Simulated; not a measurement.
# Stack of 1T-MnCl2 under 1T-ZrS2, unshifted in a perpendicular field, part 3 of 3

What dipole does a perpendicular field induce in the stack of 1T-MnCl2 under 1T-ZrS2, unshifted, and does the gap follow? A positive field points along +c.

Plane-wave DFT, PBE-D3(BJ), built-in PAW (the session's first sound run).

So far, gap along the path (eV): step 3 (single point, field 0) 1.03; step 4 (field 0.1 V/Å) 1.11; step 5 (field -0.1 V/Å) 0.895; step 6 (field 0.2 V/Å) 1.11.

### 7. Single point, field -0.2 V/Å

Input file input.yaml:

```yaml
crystal:
  lattice:
    - [3.6491990364, 0.0, 0.0]
    - [-1.8245995182, 3.160299069, 0.0]
    - [0.0, 0.0, 26.6704307057]
  atoms:
    - { symbol: Cl, position: [0.6666666667, 0.3333333333, 0.3374523681], spin: 0.12 }
    - { symbol: Mn, position: [0.0, 0.0, 0.390097096], spin: 4.36 }
    - { symbol: Cl, position: [0.3333333333, 0.6666666667, 0.4423261998], spin: 0.12 }
    - { symbol: S, position: [0.6666666667, 0.3333333333, 0.5533361075] }
    - { symbol: Zr, position: [0.0, 0.0, 0.6078768557] }
    - { symbol: S, position: [0.3333333333, 0.6666666667, 0.6625476319] }
magnetization:
  spin_polarized: true
kpoints:
  mp_grid: { grid: [18, 18, 1] }
  band_path:
    path: [[0, 0, 0], [0.5, 0, 0], [0.33333333, 0.33333333, 0], [0, 0, 0]]
    npoints: 16
hamiltonian:
  xc: pbe
  dispersion: d3bj
scf:
  occupations: { method: fermi_dirac, width: 0.05 }
  convergence: { dr2_threshold: 1.0e-10 }
efield:
  axis: 3
  dipole_correction: true
  ramp_position: 0.97
  ramp_width: 0.06
  amplitude: -0.2
output:
  write_potential: true
  write_density: true
  volumetric_format: npy
```

Command:

```
dft run input.yaml --threads 4 --pin off --max-ram 6144MiB --backend cpu --events-out ev --progress --plain --runs-dir out
```

Numbers of over 12 decimals in the logs are rounded to 6 here.

Output:

```text
[...]
Crystal: 6 atoms, lattice volume = 307.578 Å³
Basis set: ecut = 420 eV, 5933 PW (Γ)
Bands: 35, of which v1, the nominal top of the filled ones, is band 27 counted from 1 (26 counted from 0)
Symmetry: 6 space group operations
k-points: 37 of 324 (time reversal used)
[...]
Starting moments: Σ|m| = 4.6 μB on 3 of 6 sites
[...]
k-point 1 ↑: bands = [... 23 lower, -2.3529, -1.7399, -1.3280, -1.2012, -0.7998, -0.7518, 0.6414, 0.7164, ... 4 higher]
  k-point 2 ↑: bands = [... 23 lower, -2.2585, -1.8645, -1.6011, -1.4265, -0.9411, -0.7884, 0.6652, 1.0005, ... 4 higher]
  k-point 36 ↓: bands = [... 23 lower, -2.6724, 1.3493, 1.5675, 1.7394, 1.7422, 2.0582, 2.0898, 2.4468, ... 4 higher]
[key lines of the parts left out:]
SCF converged after 17 iterations
Magnetization: 5.0000 μB (29.0000 up, 24.0000 down)
Free energy (F): -12055.206125 eV
Fermi energy:    -0.346826 eV
Dipole field:    D = -0.069059 V/Å  (p = -0.117385 e·Å, saw-weighted, corrected)
```

It took 49 s on 4 threads of Arm Neoverse V2, shared host; peak memory 1.2 GiB; 3.2 min of CPU time.

The dipole is -0.117 e·Å, -0.112 e·Å from its value without field, and the gap 0.757 eV.

### 8. Single point, field 0.35 V/Å

Changes to input.yaml since step 7:

```diff
@@ -30,4 +30,6 @@
   ramp_width: 0.06
-  amplitude: -0.2
+  amplitude: 0.35
 output:
+  dos: { projected: true, e_range: [-6, 5] }
+  bader: true
   write_potential: true
@@ -35 +37,2 @@
   volumetric_format: npy
+  elf: true
```

Output:

```text
[...]
Crystal: 6 atoms, lattice volume = 307.578 Å³
Basis set: ecut = 420 eV, 5933 PW (Γ)
Bands: 35, of which v1, the nominal top of the filled ones, is band 27 counted from 1 (26 counted from 0)
Symmetry: 6 space group operations
k-points: 37 of 324 (time reversal used)
[...]
Starting moments: Σ|m| = 4.6 μB on 3 of 6 sites
[...]
--- Bader charges: 6 sites ---
  site symbol  charge [e]  shift [e]    m [muB]
     0     Cl     -0.6831     0.0007     0.2186
     1     Mn      1.3416     0.0015     4.5551
     2     Cl     -0.6640     0.0008     0.2202
     3      S     -1.0501     0.0006     0.0033
     4     Zr      2.0776     0.0012     0.0018
     5      S     -1.0221     0.0006     0.0010
  estimated error of the sums over rays = 8.4e-4 e
[key lines of the parts left out:]
SCF converged after 18 iterations
Magnetization: 5.0000 μB (29.0000 up, 24.0000 down)
Free energy (F): -12055.226160 eV
Fermi energy:    -0.133537 eV
Dipole field:    D = 0.111695 V/Å  (p = 0.189858 e·Å, saw-weighted, corrected)
```

The job ended after 62 s (4 threads; peak memory 1.2 GiB; 4 min of CPU time).

The dipole is 0.190 e·Å, 0.195 e·Å from its value without field, and the gap 1.115 eV.

### 9. Response, atoms held

This step: plane-wave DFT, PBE-D3(BJ), built-in PAW; response to a field along the normal, atoms held.

The dipoles give the slope, and the difference of two potentials shows where the field is screened.

This step gave:

* equivalent conductor thickness p/(ε₀AE): 8.768 Å
* distance between the outer atoms: 8.670 Å

Table of dipole of the cell by applied field:

```
applied field (V/Å)  dipole of the cell (e·Å)
             -0.200                    -0.117
             -0.100                   -0.0613
              0.000                  -0.00536
              0.100                    0.0505
              0.200                     0.106
              0.350                     0.190
```

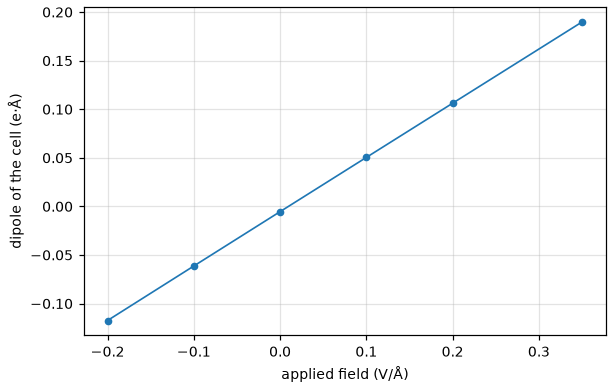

Dipole of the cell against applied field.

The total moment stays at 5.00 μB for applied field from -0.2 to 0.35 V/Å.

Local field over the applied field, running mean. From the potentials at -0.1 and 0.1 V/Å; running mean over 2.5 Å. Local field over applied field against z:

```csv
z (Å),local field over applied field
5,0.999
6,0.984
7,0.874
8,0.577
9,0.289
10,0.183
11,0.188
12,0.292
13,0.415
14,0.337
15,0.133
16,0.0594
17,0.0856
18,0.284
19,0.633
20,0.913
21,0.989
22,0.999
```

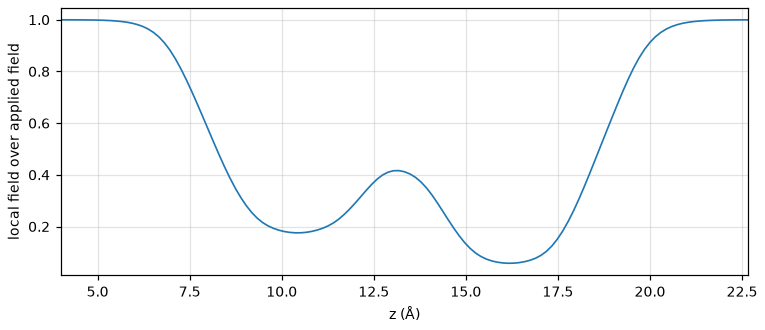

Local field over applied field against z.

The induced electron density oscillates, so the rows of the table below give means over windows of 2.82 Å about each position, cut where the curve ends. Its maxima inside the range that stand out by 2 % of the span (Å: e/Å³ per V/Å): 8.1: 0.00360, 11.0: 0.00110, 13.9: 0.00313, 16.7: 5.6e-4. Its minima: 9.9: -0.00110, 12.6: -0.00276, 15.7: -5.1e-4, 18.5: -0.00381.

Electrons, planar mean, per unit field. The induced electron density by z; means over each step:

```csv
z (Å),induced electron density (e/Å³ per V/Å)
5.41,6.6e-5
8.23,0.00161
11.05,-4.3e-4
13.87,6.3e-4
16.69,-2.9e-4
19.51,-0.00158
22.33,-1.2e-5
```

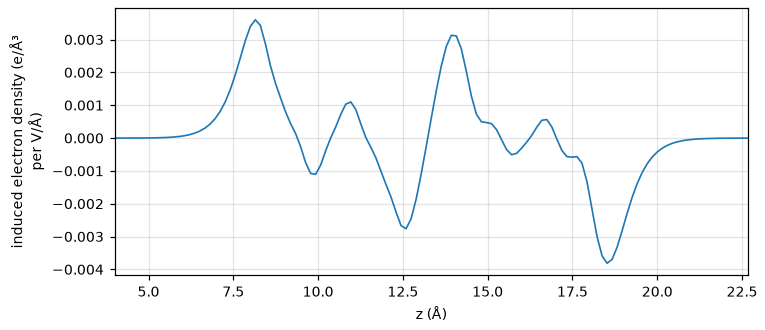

Induced electron density against z.

By hand: between -0.1 and 0.1 V/Å the dipole changes by 0.1118 e·Å, a slope of 0.5588 e·Å²/V. A perfect conductor of thickness t has p = ε₀AEt, so t = 180.95 × 0.5588 / 11.533 = 8.77 Å (e/ε₀ = 180.95 V·Å, A in Å²).

The induced dipole is that of a conductor 8.77 Å thick.

### 10. Varying the input

This step: plane-wave DFT, PBE-D3(BJ), built-in PAW.

A run with a changed input: it repeats the earlier run at 0.1 V/Å with scf.algorithm to direct_min, scf.occupations.width from 0.05 removed and scf.occupations.method from fermi_dirac to tetrahedron.

Changes to input.yaml since step 8:

```diff
@@ -23,4 +23,5 @@
 scf:
-  occupations: { method: fermi_dirac, width: 0.05 }
+  occupations: { method: tetrahedron }
   convergence: { dr2_threshold: 1.0e-10 }
+  algorithm: direct_min
 efield:
@@ -30,6 +31,4 @@
   ramp_width: 0.06
-  amplitude: 0.35
+  amplitude: 0.1
 output:
-  dos: { projected: true, e_range: [-6, 5] }
-  bader: true
   write_potential: true
@@ -37,2 +36 @@
   volumetric_format: npy
-  elf: true
```

Output:

```text
Error: inconsistent input (scf.algorithm, scf.occupations.method): direct minimisation with tetrahedron occupations — the free energy that is minimised is that of smeared or fixed occupations, and a tetrahedron fill has neither; use a smearing scheme or fixed occupations, or the default algorithm without scf.convergence.dm_fallback
```

The job ended after 0.01 s (4 threads; peak memory 0.07 GiB).

The program refused the input before any cycle.

The program's message: “Error: inconsistent input (scf.algorithm, scf.occupations.method): direct minimisation with tetrahedron occupations — the free energy that is minimised is that of smeared or fixed occupations, and a t …”

### 11. The same run with other settings

This step: plane-wave DFT, PBE-D3(BJ), built-in PAW, but for the change named below.

Another changed input: it repeats the earlier run at 0.1 V/Å with kpoints.mp_grid.shift to [0.5, 0.5, 0.0] and hamiltonian.xc from pbe to r2scan.

Changes to input.yaml since step 10:

```diff
@@ -15,3 +15,3 @@
 kpoints:
-  mp_grid: { grid: [18, 18, 1] }
+  mp_grid: { grid: [18, 18, 1], shift: [0.5, 0.5, 0.0] }
   band_path:
@@ -20,8 +20,7 @@
 hamiltonian:
-  xc: pbe
+  xc: r2scan
   dispersion: d3bj
 scf:
-  occupations: { method: tetrahedron }
+  occupations: { method: fermi_dirac, width: 0.05 }
   convergence: { dr2_threshold: 1.0e-10 }
-  algorithm: direct_min
 efield:
```

Output:

```text
Warning: crystal.symmetry: narrowed to the stabiliser of the k-point mesh — unitary ops 6 → 2; excluded 4 operations that carry a point of the 18×18×1 mesh (shift [0.5, 0.5, 0]) off the mesh (the run samples exactly the mesh kpoints.mp_grid names, as under crystal.symmetry.detect: false, and its converged state has the mesh's symmetry, not the crystal's; ε∞, the Born charges and the force constants of a linear response (`dielectric:` by the response, `phonons.method: dfpt`) are averaged over those of the crystal's operations that the state keeps within a tolerance, where `mesh_tensors`, `unaveraged_element` or `gamma_mean_max_change_ev_ang2` stands beside them; [rest of the remark cut]
Warning: the engine holds no damping parameters fitted to this dispersion correction and functional, so the run takes those fitted to r2scan beside the three-body term, which d3bj leaves out (hamiltonian.dispersion, under Limitations)
[...]
Crystal: 6 atoms, lattice volume = 307.578 Å³
Basis set: ecut = 500 eV, 7885 PW (Γ), exchange–correlation on 108×108×800 points (64 copies of the dense FFT grid, shifted against one another)
Bands: 35, of which v1, the nominal top of the filled ones, is band 27 counted from 1 (26 counted from 0)
Symmetry: 2 space group operations
k-points: 90 of 324 (time reversal used)
[...]
Starting moments: Σ|m| = 4.6 μB on 3 of 6 sites
[...]
SCF iter   1: F=—  HF=-12087.044372 eV  |F-HF|=—  |Δ(HF+E_count)|=         —  Δρ=2.40e-2 (↑2.40e-2 ↓1.57e-2)  dr2=3.69e0  dr2_τ=3.91e-2  dr2_m=5.26e-1  M=5.000 μB ∫|m|=5.001 μB  β_m=1.00  ethr=3.10e-3  p=0.000 e·Å  D=9.93e-8 V/Å  ΔV_dip=-0.00 eV  dr2_dipole=8.71e-3  V_vac-E_F(+/−)=7.24/4.81 eV  ⟨swp⟩=9.4  Hψ=32029  notcnv=0  defer=3
[...]
SCF iter  18: F=-12088.538980 eV  HF=-12088.538980 eV  |F-HF|=2.47e-10  |Δ(HF+E_count)|=  2.47e-10  Δρ=3.45e-8 (↑3.45e-8 ↓3.22e-8)  dr2=1.22e-11  dr2_τ=1.18e-13  dr2_m=2.48e-13  M=5.000 μB ∫|m|=5.001 μB  ethr=1.00e-12  p=0.049 e·Å  D=2.90e-2 V/Å  ΔV_dip=-0.77 eV  dr2_dipole=1.64e-14  V_vac-E_F(+/−)=6.74/5.08 eV  ⟨swp⟩=11.8  Hψ=19689  notcnv=0
SCF 1 converged in 18 iterations: F = -12088.538980 eV  dr2 = 1.22e-11
[...]
this state was not tested for a lower state beside it, because the mixer in use, unlike msr1, does not test its closes by its own steps (another_mixer; see scf.mixing.algorithm and scf.lower_state_search)
[...]
SCF converged after 18 iterations
Magnetization: 5.0000 μB (29.0000 up, 24.0000 down)
Absolute magnetization: 5.0014 μB (∫|ρ↑−ρ↓|, with the PAW one-centre terms)
[...]
Per-site moments (μB) at R_I (Å): [(0.102054, 1.044388), (4.447009, 1.041859), (0.103299, 1.041859), (0.000450792, 1.056098), (0.00099498, 1.056098), (0.000282134, 1.056912)]
Free energy (F): -12088.538980 eV
[...]
Internal energy: -12088.538980 eV  (E = F + TS)
E sigma→0 (E₀):  -12088.538980 eV
Entropy (-TS):   -0.000000 eV (-0.000 meV/atom)
Fermi energy:    -0.457260 eV
Dipole field:    D = 0.028987 V/Å  (p = 0.049271 e·Å, saw-weighted, corrected)
Work function:   not extracted (applied field tilts the vacuum); planar V_es + V_field profile in the machine report
[...]
--- Band table (eV; the first three rows and the last of 180) ---
  k-point 0 ↑: bands = [... 23 lower, -3.1523, -1.8426, -1.5113, -1.4818, -1.3115, -1.2210, 0.9155, 0.9565, ... 4 higher]
  k-point 1 ↑: bands = [... 23 lower, -3.0511, -1.8112, -1.7470, -1.5720, -1.5130, -1.4168, 0.9769, 1.1833, ... 4 higher]
  k-point 2 ↑: bands = [... 23 lower, -2.9926, -2.3807, -1.9024, -1.6952, -1.5576, -1.4720, 0.9430, 1.5089, ... 4 higher]
  k-point 89 ↓: bands = [... 23 lower, -2.1134, 0.3000, 1.3688, 2.4614, 2.5009, 2.6797, 3.0323, 3.0544, ... 4 higher]
```

Wall time 3.5 min (4 threads); peak memory 3.1 GiB.

This step gave:

- site moments: 0.1021, 4.447, 0.1033, 4.51e-4, 9.95e-4, 2.82e-4 μB
- dipole along the normal: 0.04927 e·Å
- gap along the path: 1.440 eV
- gap, the smaller of path and mesh: 1.440 eV

Deep bands are left out, so band numbers here count from the lowest band kept and differ from the log's. Electronic bands along the path, in eV, zero at the Fermi level of the run, which the smearing sets inside the gap; # counts the bands kept:

```
point  up #14  up #16  up #17  up #18  down #10  down #11  down #12  down #13
    Γ   -1.01   -0.69   -0.69    1.33     -1.43     -0.69     -0.69      1.33
    M   -1.88   -1.18   -1.10    0.75     -2.98     -1.86     -1.65      0.75
    K   -2.54   -1.38   -1.34    2.13     -2.57     -2.54     -2.31      2.13
    Γ   -1.01   -0.69   -0.69    1.33     -1.43     -0.69     -0.69      1.33
```

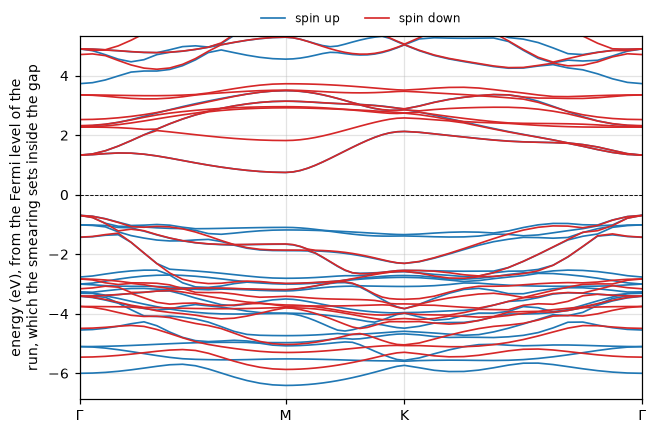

Electronic bands along the path; the two colours are the two spins.

```
                     quantity  this run  earlier run  difference
dipole along the normal (e·Å)   0.04927      0.05047     -0.0012
      gap along the path (eV)     1.440        1.105        0.33
            total moment (μB)     5.000        5.000      4.7e-7
```

What moves beyond 0.01 in its unit (for the dipole 0.5 % and 5e-5 e·Å): gap along the path (+0.335 eV) and dipole along the normal (-0.0012 e·Å).

### 12. Summary of results

| Quantity | Value |
| --- | --- |
| gap without field | 1.03 eV |
| ionisation energy, upper face | 6.34 eV |
| electron affinity, upper face | 5.31 eV |
| step between the vacuum levels | 0.0841 eV |
| equivalent conductor thickness, atoms held | 8.77 Å |

The induced dipole equals that of a perfect conductor 8.77 Å thick, while the outer atoms lie 8.67 Å apart; an out-of-plane ε follows only once a thickness t is chosen, by 1 − 1/ε = 8.77 Å / t. The two faces differ: the vacuum level above lies 0.08 eV higher than the one below. The gap goes from 1.03 eV to 1.11 eV at 0.35 V/Å. With the field reversed the gap is 0.76 eV at -0.2 V/Å. Semilocal functionals give gaps that are too small, and excitons are not included. The magnetic order is the one reached from the typed start; other orders were not compared. Spin-orbit coupling is left out.

[Logs are printed without paths, hosts, clocks, repeated set-up lines and the standing remarks that a program may print on its own settings, such as how far it seeks lower states.]

[Hosts, paths, dates, database ids (printed as entryN), source tags and the programs' standing remarks are cut or masked in the printed files.]

[Maps of the electrostatic potential energy from the program leave out the sawtooth potential of an applied field or a dipole correction, so their vacuum need not be flat; planar profiles and work functions include it.]
